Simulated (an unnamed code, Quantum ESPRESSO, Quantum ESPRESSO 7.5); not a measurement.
# Al2O2, 1 layer against a metal electrode

Wanted: the capacitance of Al2O2, 1 layer by the effective screening medium.

Method: plane-wave DFT, PBEsol, GBRV ultrasoft pseudopotentials (geometry by the unnamed code with PAW datasets; geometry under PBE), in Quantum ESPRESSO 7.5.

### 1. The structure

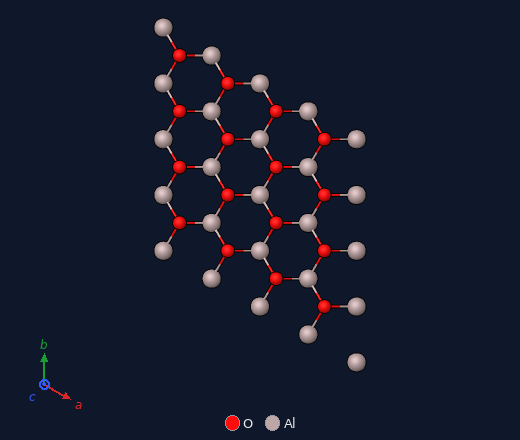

The cell as given, from above (oxygen red, aluminium light grey). 4×4×1 cells are drawn. Some periodic images of atoms are drawn too.

The cell holds 4 atoms: 2 O and 2 Al. Its edges and angles: a = 2.964 Å, b = 2.964 Å, c = 20.071 Å, α = 90.0°, β = 90.0°, γ = 120.0°. It derives from Al2O2. Vacuum lies along c.

### 2. Geometry from the unnamed code

The geometry comes first, from a plane-wave PAW code, so that the later runs on this slab share one structure.

The input, input.yaml:

```yaml
crystal:
  lattice:
    - [2.964, 0.0, 0.0]
    - [-1.482, 2.5668992968, 0.0]
    - [0.0, 0.0, 20.0711426347]
  atoms:
    - { symbol: O, position: [0.3333333333, 0.6666666667, 0.3985821906] }
    - { symbol: Al, position: [0.0, 0.0, 0.4397144437] }
    - { symbol: Al, position: [0.0, 0.0, 0.5602855563] }
    - { symbol: O, position: [0.3333333333, 0.6666666667, 0.6014178094] }
kpoints:
  mp_grid: { grid: [12, 12, 1] }
hamiltonian:
  xc: pbe
scf:
  occupations: { method: fermi_dirac, width: 0.05 }
  convergence: { dr2_threshold: 1.0e-08 }
efield:
  axis: 3
  dipole_correction: true
  ramp_position: 0.97
  ramp_width: 0.04
relax:
  f_tol: 0.01
  cell: { fix: [c, alpha, beta] }
output:
  write_potential: true
  write_density: true
  volumetric_format: npy
```

Launch:

```sh
$ dft run input.yaml --threads 4 --pin off --max-ram 8192MiB --backend cpu --events-out ev --progress --plain --runs-dir out
```

Numbers of over 12 decimals in the logs are rounded to 6 here.

What it wrote:

```text
Warning: relax.cell: scf.convergence.dr2_threshold = 1e-8 eV is looser than the 4e-10 eV advised for a relaxation that steers and ends on the stress (1e-10 eV for each atom of the cell: 4). What an SCF threshold leaves in a stress goes as its square root, and in the free energy as the threshold itself, and one threshold admits the most on a small cell: [figures from the program's tests cut] Set scf.convergence.dr2_threshold to 4e-10 eV or tighter. The threshold is an SCF's pass mark: one that does not reach it within its budget of iterations ends unconverged, or closes short of it on a stop that the run arms, and scf.convergence.dr2_threshold's page says what that costs each kind of run
Engine: dft, aarch64-unknown-linux-gnu
Pseudopotentials: kind: paw
Pseudopotential: O, paw, valence charge 6, recommended cutoff 420 eV (normal), O.paw
Pseudopotential: Al, paw, valence charge 3, recommended cutoff 420 eV (normal), Al.paw
Functional definition: PBE
  parameter kappa = 0.804
  parameter beta = 0.066725
  exchange = pbe_x(kappa = kappa, mu = beta*pi^2/3)
  correlation = pbe_c(beta = beta)
Crystal: 4 atoms, lattice volume = 152.707 Å³
Basis set: ecut = 420 eV, 2923 PW (Γ), exchange–correlation on 40×40×270 points (8 copies of the dense FFT grid, shifted against one another)
Bands: 13, of which v1, the nominal top of the filled ones, is band 9 counted from 1 (8 counted from 0)
Symmetry: 6 space group operations
k-points: 19 of 144 (time reversal used)
Non-local potential: O, projectors of the file, l = 0: 2, l = 1: 2, l = 2: 1
Non-local potential: Al, projectors of the file, l = 0: 2, l = 1: 2, l = 2: 1
PAW form: soft (Blöchl's): semilocal exchange-correlation on the pseudo side does not see the compensation charge
PAW one-centre angular grid: O, 110 points (default); XC on 64 Gauss nodes
PAW one-centre angular grid: Al, 110 points (default); XC on 64 Gauss nodes
Initial density: superposition of atomic densities (neutral atoms: chi_scale 0, normalization atom), corrected by the library's trained network
Initial wavefunctions: pseudopotential atomic-orbital guess
Functional: x = pbe(κ = 0.804, μ = 0.219515), c = pbe(β = 0.066725)
SCF iter   1: F=—  HF=-2213.426159 eV  |F-HF|=—  |Δ(HF+E_count)|=         —  Δρ=4.86e-3  dr2=3.72e-2  ethr=1.77e-3  p=-0.000 e·Å  D=-7.37e-5 V/Å  ΔV_dip=0.00 eV  dr2_dipole=2.57e-8  V_vac-E_F(+/−)=6.65/6.65 eV  ⟨swp⟩=10.2  Hψ=2195  notcnv=0
efield: sawtooth ramp at fractional position 0.9700 (set: `efield.ramp_position`, or a place that a band, a saddle search or an elastic batch's reference lends), width 0.0400; the density the first Hamiltonian is built on has a dipole p = -0.000 e·Å; the dipole correction subtracts the counter field D = -7.37e-5 V/Å, which shifts the + side's vacuum level by +0.00 eV against the − side's; the planar-averaged density in the ramp window peaks in size at 4.6e-6 e/Å³
preconditioner: auto → none  [insulator: Δε(μ)=1.577 eV  Ē_g=12.773 eV  σ=0.050 eV  W_gap=1.00  n_scr=12 (ndim 8)  ℏωp=12.7 eV  f_vac=0.639  D(μ)=0.00/eV (n_scr^D=0)  ε∞_Penn≈2.0]
SCF iter   2: F=—  HF=-2213.428329 eV  |F-HF|=—  |Δ(HF+E_count)|=   2.17e-3  Δρ=4.14e-3  dr2=3.52e-2  ethr=2.07e-4  p=0.000 e·Å  D=4.97e-5 V/Å  ΔV_dip=-0.00 eV  dr2_dipole=6.23e-8  V_vac-E_F(+/−)=6.27/6.27 eV  ⟨swp⟩=3.3  Hψ=684  notcnv=0
SCF iter   3: F=—  HF=-2213.420946 eV  |F-HF|=—  |Δ(HF+E_count)|=   7.38e-3  Δρ=1.18e-3  dr2=1.22e-3  ethr=1.96e-4  p=-0.000 e·Å  D=-4.30e-5 V/Å  ΔV_dip=0.00 eV  dr2_dipole=1.46e-8  V_vac-E_F(+/−)=6.42/6.42 eV  ⟨swp⟩=2.3  Hψ=435  notcnv=0
SCF iter   4: F=—  HF=-2213.422723 eV  |F-HF|=—  |Δ(HF+E_count)|=   1.78e-3  Δρ=1.31e-4  dr2=1.40e-5  ethr=6.77e-6  p=0.000 e·Å  D=1.44e-4 V/Å  ΔV_dip=-0.00 eV  dr2_dipole=3.67e-7  V_vac-E_F(+/−)=6.34/6.34 eV  ⟨swp⟩=3.3  Hψ=604  notcnv=0
SCF iter   5: F=—  HF=-2213.422705 eV  |F-HF|=—  |Δ(HF+E_count)|=   1.73e-5  Δρ=7.34e-5  dr2=1.49e-5  ethr=7.79e-8  p=-0.000 e·Å  D=-4.38e-4 V/Å  ΔV_dip=0.01 eV  dr2_dipole=3.20e-6  V_vac-E_F(+/−)=6.34/6.34 eV  ⟨swp⟩=3.0  Hψ=550  notcnv=0
SCF iter   6: F=—  HF=-2213.422708 eV  |F-HF|=—  |Δ(HF+E_count)|=   2.98e-6  Δρ=4.96e-5  dr2=7.46e-6  ethr=7.79e-8  p=0.000 e·Å  D=3.10e-4 V/Å  ΔV_dip=-0.01 eV  dr2_dipole=1.64e-6  V_vac-E_F(+/−)=6.34/6.34 eV  ⟨swp⟩=2.5  Hψ=375  notcnv=0
SCF iter   7: F=—  HF=-2213.422709 eV  |F-HF|=—  |Δ(HF+E_count)|=   1.03e-6  Δρ=2.07e-5  dr2=1.28e-6  ethr=4.14e-8  p=0.000 e·Å  D=1.20e-4 V/Å  ΔV_dip=-0.00 eV  dr2_dipole=2.64e-7  V_vac-E_F(+/−)=6.34/6.34 eV  ⟨swp⟩=1.1  Hψ=249  notcnv=0
SCF iter   8: F=—  HF=-2213.422710 eV  |F-HF|=—  |Δ(HF+E_count)|=   4.48e-7  Δρ=5.99e-6  dr2=7.77e-8  ethr=7.08e-9  p=0.000 e·Å  D=2.39e-5 V/Å  ΔV_dip=-0.00 eV  dr2_dipole=1.22e-8  V_vac-E_F(+/−)=6.34/6.34 eV  ⟨swp⟩=2.3  Hψ=359  notcnv=0
SCF iter   9: F=-2213.422710 eV  HF=-2213.422710 eV  |F-HF|=4.46e-10  |Δ(HF+E_count)|=   1.54e-8  Δρ=7.27e-7  dr2=1.11e-9  ethr=5.56e-11  p=0.000 e·Å  D=1.44e-6 V/Å  ΔV_dip=-0.00 eV  dr2_dipole=2.08e-10  V_vac-E_F(+/−)=6.34/6.34 eV  ⟨swp⟩=8.0  Hψ=1839  notcnv=0
SCF 1 converged in 9 iterations: F = -2213.422710 eV  dr2 = 1.11e-9
  greatest PAW one-centre occupation: 0.864 electrons in one spin orbital (limit 2), on the O atom at site 3 (counted from 0), in its partial waves of l = 0
relax step   1: F+E_penalty+E_count = -2213.42270989 eV  Δ(F+E_penalty+E_count) = +0.000e0 eV  max|allowed force component| = 3.744e0 eV/Å  Δτ_max = 0.0000 Å  P = -1.428 GPa  Ω = 152.707 Å³  fix = [c, alpha, beta]  reactions: c +0.187 GPa  (9 SCF iters, accepted)
Crystal: 4 atoms, lattice volume = 159.664 Å³
Basis set: ecut = 420 eV, 3067 PW (Γ), exchange–correlation on 40×40×270 points (8 copies of the dense FFT grid, shifted against one another)
Initial density: handed on by an earlier stage of this run
Initial wavefunctions: those handed on with the density
iter 1 solved again at ethr=8.98e-4 eV; its pass at ethr=3.10e-3 eV (dr2=1.62e-1 eV) is discarded
SCF iter   1: F=—  HF=-2213.893746 eV  |F-HF|=—  |Δ(HF+E_count)|=         —  Δρ=6.07e-3  dr2=1.61e-1  ethr=8.98e-4  p=0.000 e·Å  D=7.50e-6 V/Å  ΔV_dip=-0.00 eV  dr2_dipole=2.24e-10  V_vac-E_F(+/−)=5.51/5.51 eV  ⟨swp⟩=1.4  Hψ=2156  notcnv=0
[...]
relax step   5: F+E_penalty+E_count = -2213.92612106 eV  Δ(F+E_penalty+E_count) = -4.198e-4 eV  max|allowed force component| = 1.032e-3 eV/Å  Δτ_max = 0.0012 Å  P = +0.003 GPa  Ω = 152.906 Å³  energy of the carried Pulay correction = -2.125e-4 eV  fix = [c, alpha, beta]  reactions: c -0.002 GPa  (6 SCF iters, accepted)
Initial wavefunctions: pseudopotential atomic-orbital guess (no wavefunctions were taken with the density)
iter 1 solved again at ethr=8.07e-7 eV; its pass at ethr=3.10e-3 eV (dr2=1.45e-4 eV) is discarded
SCF iter   1: F=—  HF=-2213.926034 eV  |F-HF|=—  |Δ(HF+E_count)|=         —  Δρ=2.20e-5  dr2=3.87e-8  ethr=8.07e-7  p=0.000 e·Å  D=7.76e-6 V/Å  ΔV_dip=-0.00 eV  dr2_dipole=1.12e-10  V_vac-E_F(+/−)=4.27/4.27 eV  ⟨swp⟩=3.7  Hψ=2743  notcnv=0
efield: sawtooth ramp at fractional position 0.9700 (set: `efield.ramp_position`, or a place that a band, a saddle search or an elastic batch's reference lends), width 0.0400; the density the first Hamiltonian is built on has a dipole p = 0.000 e·Å; the dipole correction subtracts the counter field D = 7.76e-6 V/Å, which shifts the + side's vacuum level by -0.00 eV against the − side's; the planar-averaged density in the ramp window peaks in size at 3.6e-6 e/Å³
eigensolver tolerance schedule: the retry pair's looser diagonalisation over-reported the residual by 3749.36 of it (diagonalisation noise at 40.42 of the residual, at the tolerance the schedule requests for it); recorded, not acted on — ethr = c·dr2/N_el stays at c = 1.0e-1
preconditioner: auto → none  [insulator: Δε(μ)=1.289 eV  Ē_g=13.452 eV  σ=0.050 eV  W_gap=1.00  n_scr=12 (ndim 8)  ℏωp=12.7 eV  f_vac=0.643  D(μ)=0.00/eV (n_scr^D=0)  ε∞_Penn≈1.9]
SCF iter   2: F=—  HF=-2213.926238 eV  |F-HF|=—  |Δ(HF+E_count)|=   2.05e-4  Δρ=1.15e-5  dr2=3.77e-8  ethr=2.15e-10  p=-0.000 e·Å  D=-3.96e-7 V/Å  ΔV_dip=0.00 eV  dr2_dipole=3.69e-10  V_vac-E_F(+/−)=4.27/4.27 eV  ⟨swp⟩=3.5  Hψ=570  notcnv=0
iter 3 met the thresholds in force, and the SCF goes on: an eigenvalue changes by 75.64 meV, over its tolerance of 3.16 meV (output.eigenvalues, Limitations)
SCF iter   3: F=-2213.926286 eV  HF=-2213.926252 eV  |F-HF|=3.41e-5  |Δ(HF+E_count)|=   1.35e-5  Δρ=8.37e-6  dr2=4.37e-9  ethr=5.56e-11  p=0.000 e·Å  D=8.15e-6 V/Å  ΔV_dip=-0.00 eV  dr2_dipole=1.47e-10  V_vac-E_F(+/−)=4.27/4.27 eV  ⟨swp⟩=10.6  Hψ=2075  notcnv=0
iter 4 met the thresholds in force, and the SCF goes on: an eigenvalue changes by 39.37 meV, over its tolerance of 3.16 meV (output.eigenvalues, Limitations)
SCF iter   4: F=-2213.926286 eV  HF=-2213.926277 eV  |F-HF|=9.27e-6  |Δ(HF+E_count)|=   2.49e-5  Δρ=3.61e-6  dr2=3.62e-9  ethr=2.43e-11  p=-0.000 e·Å  D=-2.26e-6 V/Å  ΔV_dip=0.00 eV  dr2_dipole=6.61e-10  V_vac-E_F(+/−)=4.27/4.27 eV  ⟨swp⟩=9.4  Hψ=1972  notcnv=0
Mixer restart at iter 4: flushing history
SCF iter   5: F=-2213.926286 eV  HF=-2213.926286 eV  |F-HF|=7.21e-8  |Δ(HF+E_count)|=   9.29e-6  Δρ=3.75e-6  dr2=6.07e-8  ethr=2.01e-11  p=0.000 e·Å  D=3.73e-5 V/Å  ΔV_dip=-0.00 eV  dr2_dipole=1.40e-8  V_vac-E_F(+/−)=4.27/4.27 eV  ⟨swp⟩=3.3  Hψ=507  notcnv=0  κ⁻¹=1.0e0(r=1)
SCF iter   6: F=-2213.926286 eV  HF=-2213.926286 eV  |F-HF|=5.14e-11  |Δ(HF+E_count)|=   1.28e-8  Δρ=1.74e-7  dr2=1.37e-10  ethr=2.01e-11  p=0.000 e·Å  D=3.73e-6 V/Å  ΔV_dip=-0.00 eV  dr2_dipole=1.62e-11  V_vac-E_F(+/−)=4.27/4.27 eV  ⟨swp⟩=8.5  Hψ=1868  notcnv=0
SCF 6 converged in 6 iterations: F = -2213.926286 eV  dr2 = 1.37e-10
relax step   6: F+E_penalty+E_count = -2213.92628616 eV  Δ(F+E_penalty+E_count) = -1.651e-4 eV  max|allowed force component| = 1.037e-3 eV/Å  Δτ_max = 0.0000 Å  P = +0.002 GPa  Ω = 152.906 Å³  fix = [c, alpha, beta]  reactions: c +0.005 GPa  stress off target by 3.15e-5 GPa on what of the cell is left free  SCF on the basis re-selected at this cell (its energy is not comparable with the rows above)  (6 SCF iters)
basis re-selected at this cell: Δ(F+E_penalty+E_count) = -1.651e-4 eV, ΔP = -0.002 GPa vs the last step (what re-selecting the basis moved, of the pressure what is left beyond the Pulay correction that the steps carried, after the strain that the cell walked since its last selection, with what the two solves' SCF thresholds leave and, on support functions, any second-order correction that the steps lacked; it is no m [...]
WARN: The output density's exchange-correlation potential varies sharply where the density is thin. Do not read a vacuum level from v_tot or v_xc, or from such a field of the output density. On a cell that repeats whose density bears no net charge and no dipole along the vacuum's axis use v_es (v_loc + v_h of the components); under efield.dipole_correction with no amplitude use v_es + v_field, which holds any externa [...]
SCF converged after 6 iterations
an eigenvalue changed by more than its tolerance at an iteration that met the thresholds in force, so the SCF went on 2 times, its first undamped step at iteration 4: the last check found none over its tolerance
Free energy (F): -2213.926286 eV
Harris-Foulkes:  -2213.926286 eV  (|F-HF|=5.14e-11)
Internal energy: -2213.926286 eV  (E = F + TS)
E sigma→0 (E₀):  -2213.926286 eV
Entropy (-TS):   -0.000000 eV (-0.000 meV/atom)
Fermi energy:    -0.418029 eV
Dipole field:    D = 0.000010 V/Å  (p = 0.000008 e·Å, saw-weighted, corrected)
Work function:   Φ+ = 4.2735 eV   Φ− = 4.2737 eV
Levels:          The Fermi level and band energies are counted from a zero that moves with the ramp; work functions are not
--- Per-component energies (eV) ---
  E_band       = -171.537206
  E_kinetic    = 403.027745
  E_local      = -6918.499664  (includes V_loc(G=0)·N_el)
  E_nonlocal   = 115.805108
  E_hartree    = 3278.054107
  E_xc         = -228.541732
  E_vxc        = -248.137631  (∫ρ·V_xc dr)
  E_paw        = -1251.881032  (= ΣΔE_a)
  E_vpaw       = -79.845787  (= ΣTr[D̂ρ^β])
  E_aug_tail   = 0.004992  (compensation charges beyond the density's cutoff)
  E_efield     = 0.000000  (sawtooth field / dipole correction)
  E_vefield    = -0.000036  (∫n·V_field dr)
  E_ewald      = 2388.104188
  E_smearing   = -0.000000  (= −TS)
  E_closure    = -0.000000  (closes the sum)
  Σ components = -2213.926286   (vs F -2213.926286, Δ=0.00e0)
--- Forces (eV/Å), atoms counted from 1 ---
  atom   1  O      0.00000000     0.00000000    -0.00103724
  atom   2  Al    -0.00000000    -0.00000000    -0.00061339
  atom   3  Al     0.00000000    -0.00000000     0.00061862
  atom   4  O      0.00000000     0.00000000     0.00103012
  max |Σ_I F_I| component: 1.89e-6 eV/Å
--- Stress (GPa, compression-positive) ---
       -0.000031       0.000000      -0.000000
        0.000000      -0.000031       0.000000
        0.000000       0.000000       0.004783
  P = ⅓ Tr σ = 0.0016 GPa (0.016 kbar)
--- Band table (eV; the first three rows and the last of 19) ---
  k-point 0: bands = [... 5 lower, -5.6122, -5.5922, -5.5922, -3.4717, 0.6196, 2.7768, 3.7218, 3.8603]
  k-point 1: bands = [... 5 lower, -5.9054, -5.6609, -5.6393, -3.3087, 0.9544, 2.9698, 3.8570, 4.0438]
  k-point 2: bands = [... 5 lower, -6.1855, -5.7903, -5.7656, -2.9916, 1.7459, 3.4438, 4.2305, 4.5458]
  k-point 18: bands = [... 5 lower, -8.0779, -5.6149, -5.1694, -1.0518, 0.4433, 3.3508, 4.7368, 7.2109]
--- Relaxed structure (5 steps of the walk, 5 accepted, 1 SCFs on fresh bases) ---
  F+E_penalty+E_count = -2213.92628616 eV   max|allowed force component| = 1.037e-3 eV/Å   (the final SCF, on the basis selected at the relaxed cell)
  cell:  # Å, volume = 152.9062 Å³
    - [2.965932, 0, 0]
    - [-1.482966, 2.568573, 0]
    - [0, 0, 20.0711426347]
  atoms:
    - { symbol: O, position: [0.333333, 0.666667, 0.401676] }
    - { symbol: Al, position: [0, -3.700743415524892e-17, 0.434688] }
    - { symbol: Al, position: [0, -3.700743415524897e-17, 0.565312] }
    - { symbol: O, position: [0.333333, 0.666667, 0.598324] }
```

The job ended after 7.9 s (4 threads of Arm Neoverse V1, shared host; peak memory 0.38 GiB; 30 s of CPU time).

Step by step:

```tsv
step	energy less that of the first step (eV)	largest force component (eV/Å)	pressure (GPa)	volume (Å³)
1	0.0000	3.7442	-1.43	152.71
2	-0.4154	0.6611	-2.34	159.66
3	-0.4850	0.2187	-1.10	155.99
4	-0.5030	0.0373	-0.11	153.16
5	-0.5034	0.0010	0.00	152.91
6*	-0.5036	0.0010	0.00	152.91
```

Relaxation steps marked * repeat the geometry before them on a plane-wave basis chosen anew for their cell, so energy and pressure can jump there.

Forces are held to the 6 operations that the run works with; a distortion that breaks them can't arise in this run.

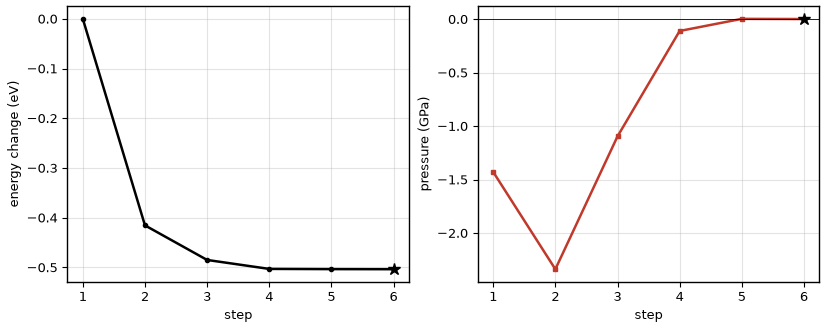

Energy and pressure along the relaxation. Stars mark steps on a basis chosen anew.

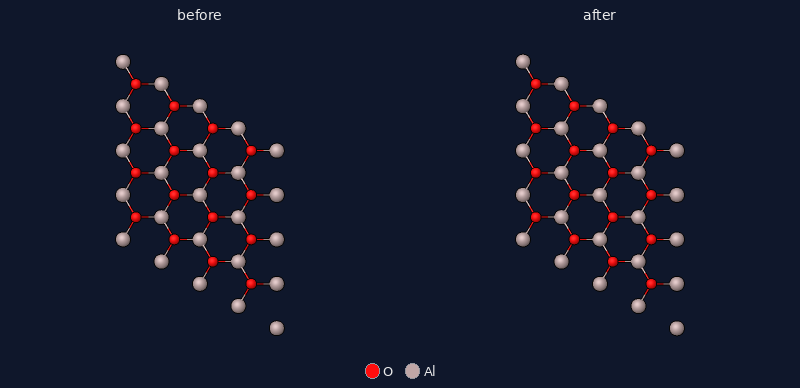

The structure before and after the relaxation, drawn at the same scale.

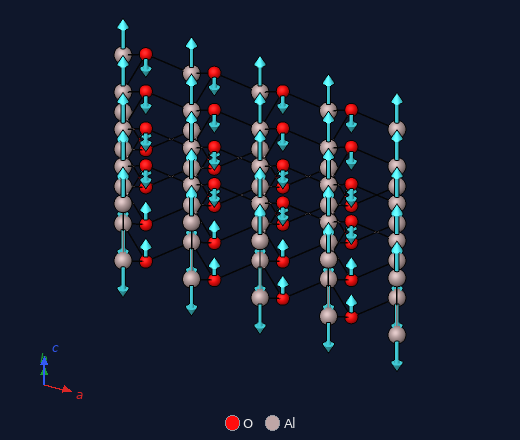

Displacements in the relaxation, exaggerated, measured against the changing cell; the longest in the cell stands for 0.10 Å. 4×4×1 cells are drawn. Some periodic images of atoms are drawn too.

```tsv
cell as run	before	after	change
a (Å)	2.964	2.966	+0.1 %
b (Å)	2.964	2.966	+0.1 %
```

The atoms that moved most (Å, along periodic axes as changes of fractional coordinates times the final cell, across vacuum about the mean position):

```tsv
atom	dx	dy	dz	length
Al2	0.000	0.000	-0.101	0.101
Al3	0.000	0.000	0.101	0.101
O1	0.000	0.000	0.062	0.062
O4	0.000	0.000	-0.062	0.062
```

Final coordinates:

```xyz
4
Lattice="2.9659 0.0000 0.0000 -1.4830 2.5686 0.0000 0.0000 0.0000 20.0711" Properties=species:S:1:pos:R:3
O     0.0000    1.7124    8.0621
Al    0.0000    0.0000    8.7247
Al    0.0000    0.0000   11.3465
O     0.0000    1.7124   12.0090
```

Read from the output:

* free energy: -2213.9263 eV
* Fermi energy: -0.4180 eV
* gap by band count: 1.289 eV
* symmetry operations: 6
* dipole along the normal: 8.39e-6 e·Å
* vacuum level at the upper face over a Fermi level inside the gap: 4.274 eV
* vacuum level at the lower face over a Fermi level inside the gap: 4.274 eV

(Continued in part 2 of 4.)

[Logs are printed without paths, hosts, clocks, repeated set-up lines and the standing remarks that a program may print on its own settings, such as how far it seeks lower states.]

[Hosts, paths, dates, database ids (printed as entryN), source tags and the programs' standing remarks are cut or masked in the printed files.]

[Maps of the electrostatic potential energy from the unnamed code leave out the sawtooth potential of an applied field or a dipole correction, so their vacuum need not be flat; planar profiles and work functions include it.]
